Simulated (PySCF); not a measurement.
# C$_{2}$H$_{10}$O$_{2}$SSi$_{2}$ (SMILES CS[SiH2]C[SiH](O)O): what the fields show

```xyz
17

C     3.0741    0.9907   -0.0175
S     1.6175    0.4075    0.8992
Si    0.6439   -0.7354   -0.6547
C    -0.9325   -1.4129    0.1202
Si   -2.2308   -0.0998    0.5810
O    -3.2195    0.0142   -0.7005
O    -1.6031    1.3843    0.8042
H     3.6697    1.5801    0.6716
H     2.7556    1.6036   -0.8549
H     3.6473    0.1381   -0.3683
H     0.4483    0.1805   -1.7783
H     1.5941   -1.7818   -1.0447
H    -1.3803   -2.1213   -0.5715
H    -0.6724   -1.9767    1.0147
H    -2.9805   -0.4964    1.7727
H    -3.6503    0.8468   -0.8745
H    -0.7882    1.4905    1.2905
```

Geometry: GFN2-xTB.

The calculation used PySCF 2.14.0, CAM-B3LYP/def2-SVPD, SCF density, gas phase.

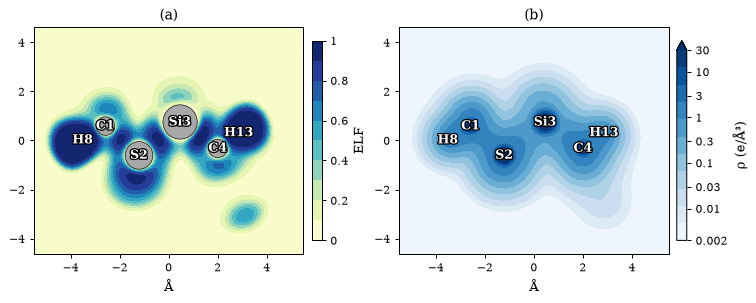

Figure 1. (a) electron localisation function; (b) electron density on the plane of atoms S2, Si3 and C4. Grey discs cover the atomic cores in the ELF map.

Describe what can be read from this map.

Atoms in the plane: C, S, Si and H.
C–S (1.82 Å): ρ at the midpoint is about 1.2 e/Å³; the ELF peaks at about 0.95 between the atoms; a covalent bond.
C–Si (1.88 Å): ρ is about 0.94 e/Å³ halfway; the ELF peaks at about 0.95 between the atoms (a shared electron pair).
Si–S (2.16 Å): ρ at the midpoint is about 0.81 e/Å³; the ELF peaks at about 0.95 between the atoms (a covalent bond).
C–H (1.08 Å): ρ is about 2 e/Å³ halfway; the ELF climbs to about 1 towards the hydrogen, as it does in any bond to H; an ordinary covalent bond to hydrogen.
The ELF also peaks beside S2, away from the bonds: lone-pair regions.

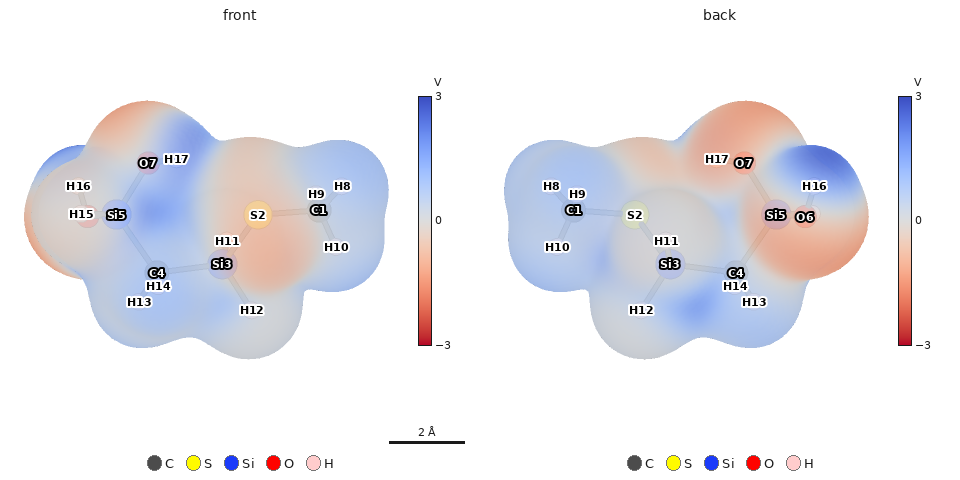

Figure 2. The electrostatic potential painted on the density surface at 0.002 e/bohr³, seen from the front and from behind; red is negative and blue positive.

Describe the electrostatic potential map.

The most negative region (about −1.3 V) lies over O6 and O7, the most positive (about +2.3 V) over H16.

How polar is the molecule by this calculation?

Its dipole moment is 1.43 D.

The TDDFT CAM-B3LYP/def2-SVPD run behind this (17 atoms in its input) took 2.8 min of wall time on one thread of Intel Xeon at 2.5 GHz, with a peak memory of 1.2 GiB. The host was shared with other jobs.
